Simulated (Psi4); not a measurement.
# C3HO (SMILES O=c1[c]c1) at USVWN5/6-311+G(d,p)

What is the vertical electron affinity of C3HO at USVWN5/6-311+G**? 

The calculation is run with Psi4 1.11.

## (1) Starting point

C3HO: 5 atoms, total charge 0, spin state doublet. As SMILES, `O=c1[c]c1`. The shape is that of a GFN2-xTB optimisation.

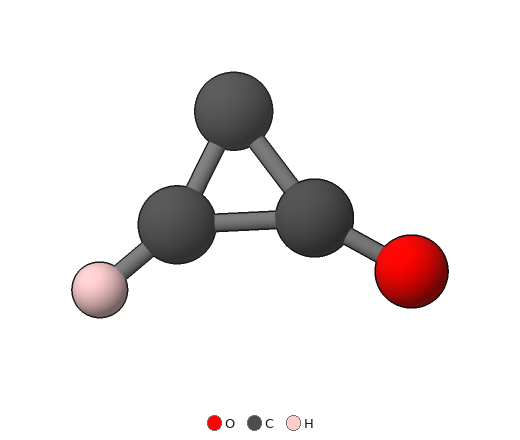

The structure, seen from a chosen angle (oxygen red, carbon dark grey, hydrogen pink).

## (2) Energy and gradient at USVWN5/6-311+G(d,p)

job.inp

```
memory 1600 MB

molecule {
  0 2
  O
  C 1 r2
  C 2 r3 1 a3
  C 3 r4 2 a4 1 d4
  H 4 r5 3 a5 2 d5

  r2 = 1.18126
  r3 = 1.431074
  a3 = 156.30607
  r4 = 1.339348
  a4 = 63.22755
  d4 = -179.98775
  r5 = 1.06501
  a5 = 156.19961
  d5 = -179.82585
  symmetry c1
}

set basis 6-311+G**
set reference uks
set puream true
set e_convergence 1e-09
set d_convergence 1e-08
set scf_type pk
set dft_radial_points 99
set dft_spherical_points 590
set maxiter 200

result, w = gradient('scf', dft_functional={"name": "SVWN5", "x_functionals": {"LDA_X": {}}, "c_functionals": {"LDA_C_VWN": {}}}, return_wfn=True)
oeprop(w, 'MAYER_INDICES', 'MULLIKEN_CHARGES', 'WIBERG_LOWDIN_INDICES')
print_variables()
```

The run is started by

```console
$ psi4 job.inp job.out -n 1
```

job.out, cut to the lines that bear on the results:

```text
[...]
  Running in c1 symmetry.
[...]
  Nuclear repulsion =   89.024041219624976
[...]
  Multiplicity = 2
[...]
  Nalpha       = 14
  Nbeta        = 13
[...]
    Number of basis functions: 94
[...]
   @UKS iter   1:  -188.16772647689257   -6.37022e-02   8.06530e-03 DIIS/ADIIS
[...]
   @UKS iter  13:  -188.45645826782072   -5.34328e-12   6.22916e-09 DIIS
[...]
   @S^2 Observed:                7.515869017E-01
[...]
    Orbital Energies [Eh]
    ---------------------
    Alpha Occupied:
       1A    -18.653319     2A     -9.919814     3A     -9.867820
       4A     -9.861431     5A     -1.020566     6A     -0.874841
       7A     -0.573874     8A     -0.489389     9A     -0.452917
      10A     -0.438637    11A     -0.406231    12A     -0.317487
      13A     -0.315155    14A     -0.213646
    Alpha Virtual:
      15A     -0.096491    16A     -0.043233    17A     -0.004968
      18A      0.010241    19A      0.025827    20A      0.044338
      21A      0.062034    22A      0.074208    23A      0.084294
      24A      0.091921    25A      0.103300    26A      0.118597
[...]
  @UKS Final Energy:  -188.45645826782072
   => Energetics <=
    Nuclear Repulsion Energy =             89.0240412196249764
    One-Electron Energy =                -432.4721670187609561
    Two-Electron Energy =                 178.4501492154523135
    DFT Exchange-Correlation Energy =     -23.4584816841370341
    Empirical Dispersion Energy =           0.0000000000000000
    VV10 Nonlocal Energy =                  0.0000000000000000
    Total Energy =                       -188.4564582678207216
[...]
 Multipole Moments:
 ------------------------------------------------------------------------------------
     Multipole            Electronic (a.u.)      Nuclear  (a.u.)        Total (a.u.)
 ------------------------------------------------------------------------------------
 L = 1.  Multiply by 2.5417464519 to convert [e a0] to [Debye]
 Dipole X            :         -0.0004551            0.0008116            0.0003565
 Dipole Y            :         -0.6938653            1.5770390            0.8831737
 Dipole Z            :         -0.6072106            1.2718373            0.6646267
 Magnitude           :                                                    1.1053165
[...]
  -Total Gradient:
     Atom            X                  Y                   Z
    ------   -----------------  -----------------  -----------------
       1       -0.000013532543    -0.000922981583     0.016154505949
       2        0.000042384322    -0.001186328591    -0.015395803696
       3        0.000014009258    -0.003891364396    -0.004948461925
       4       -0.000063361438     0.023404513766     0.013399666929
       5        0.000020502121    -0.017403370659    -0.009210996558
[...]
  Mulliken Charges: (a.u.)
   Center  Symbol    Alpha    Beta     Spin     Total
       1     O     4.22169  3.99354  0.22815 -0.21523
       2     C     2.96651  2.89660  0.06991  0.13688
       3     C     3.30666  2.84672  0.45993 -0.15338
       4     C     3.09274  2.86639  0.22635  0.04087
       5     H     0.41239  0.39674  0.01565  0.19086
   Total alpha = 14.00000, Total beta = 13.00000, Total charge = -0.00000
  Mayer Bond Indices:
  Total Bond Index:
[...]
```

Wall time 12 s (1 thread of Intel Xeon 6975P-C (Granite Rapids), shared host); peak memory 0.54 GiB.

## (3) The singlet anion: the energy at SVWN5/6-311+G(d,p)

input.inp

```
memory 1.6 GB

molecule {
  -1 1
  O     -0.49004378    -1.55758786     3.02688772
  C     -0.16021098    -0.99531875     0.89193183
  C      0.21480517    -1.42277480    -1.75194619
  C      0.17400598     0.98770315    -0.98129698
  H      0.26142471     2.98797826    -1.18555748
  units au
  symmetry c1
}

set basis 6-311+G**
set puream true
set e_convergence 1e-09
set d_convergence 1e-08
set scf_type pk
set dft_radial_points 99
set dft_spherical_points 590

E, wfn = energy("scf", dft_functional={"name": "SVWN5", "x_functionals": {"LDA_X": {}}, "c_functionals": {"LDA_C_VWN": {}}}, return_wfn=True)
print_variables()
```

The run is started by

```console
$ psi4 input.inp input.out -n 1
```

input.out, cut to the lines that bear on the results:

```text
[...]
  Running in c1 symmetry.
[...]
  Nuclear repulsion =   89.024036299629188
[...]
  Multiplicity = 1
[...]
  Nalpha       = 14
  Nbeta        = 14
[...]
    Number of basis functions: 94
[...]
   @RKS iter   1:  -187.97227628762653    1.31748e-01   1.05459e-02 ADIIS/DIIS
[...]
   @RKS iter  13:  -188.51423967472638   -2.84217e-12   5.04046e-09 DIIS
[...]
    Orbital Energies [Eh]
    ---------------------
    Doubly Occupied:
       1A    -18.384956     2A     -9.648987     3A     -9.597750
       4A     -9.573840     5A     -0.762011     6A     -0.601579
       7A     -0.324475     8A     -0.232444     9A     -0.193951
      10A     -0.188371    11A     -0.143099    12A     -0.067053
      13A     -0.046942    14A      0.058269
[...]
  @RKS Final Energy:  -188.51423967472638
   => Energetics <=
    Nuclear Repulsion Energy =             89.0240362996291879
    One-Electron Energy =                -439.4398816207054779
    Two-Electron Energy =                 185.6478694083839969
    DFT Exchange-Correlation Energy =     -23.7462637620340971
    Empirical Dispersion Energy =           0.0000000000000000
    VV10 Nonlocal Energy =                  0.0000000000000000
    Total Energy =                       -188.5142396747263831
[...]
 Multipole Moments:
 ------------------------------------------------------------------------------------
     Multipole            Electronic (a.u.)      Nuclear  (a.u.)        Total (a.u.)
 ------------------------------------------------------------------------------------
 L = 1.  Multiply by 2.5417464519 to convert [e a0] to [Debye]
 Dipole X            :         -0.2431351            0.1738968           -0.0692383
 Dipole Y            :         -0.6917156            1.8458643            1.1541486
 Dipole Z            :          1.5226236           -0.8168033            0.7058203
 Magnitude           :                                                    1.3546347
[...]
```

Wall time 6.3 s (1 thread of Intel Xeon 6975P-C (Granite Rapids), shared host); peak memory 0.54 GiB.

## (4) Summary of results

At USVWN5/6-311+G**:

```
                                         quantity          value
                       doublet C3HO: total energy  -188.45646 Eh
                      doublet C3HO: dipole moment         2.81 D
 doublet C3HO: HOMO energy (highest over α and β)       -5.81 eV
  doublet C3HO: LUMO energy (lowest over α and β)       -4.94 eV
                               doublet C3HO: ⟨S²⟩          0.752
           doublet C3HO: largest force on an atom     1.387 eV/Å
                      singlet anion: total energy  -188.51424 Eh
                       singlet anion: HOMO energy        1.59 eV
                       singlet anion: LUMO energy        3.69 eV
                     singlet anion: HOMO–LUMO gap        2.10 eV
vertical electron affinity (to the singlet anion)       1.572 eV
```

In words: At fixed nuclei the extra electron is bound by 1.57 eV (152 kJ/mol). The largest force (doublet C3HO) is 1.39 eV/Å: the shape isn't a stationary point for this species at this level. Mulliken charges (doublet C3HO) run from -0.22 on O1 to +0.19 on H5; in a basis this large or diffuse they mean little. The HOMO of this anion lies above zero, so its frontier levels hang on the basis. The HOMO (singlet anion) lies at positive energy, 1.59 eV, as semi-local functionals often give for anions: either the electron is unbound or self-interaction and a compact basis push the level up; values depend on the basis.
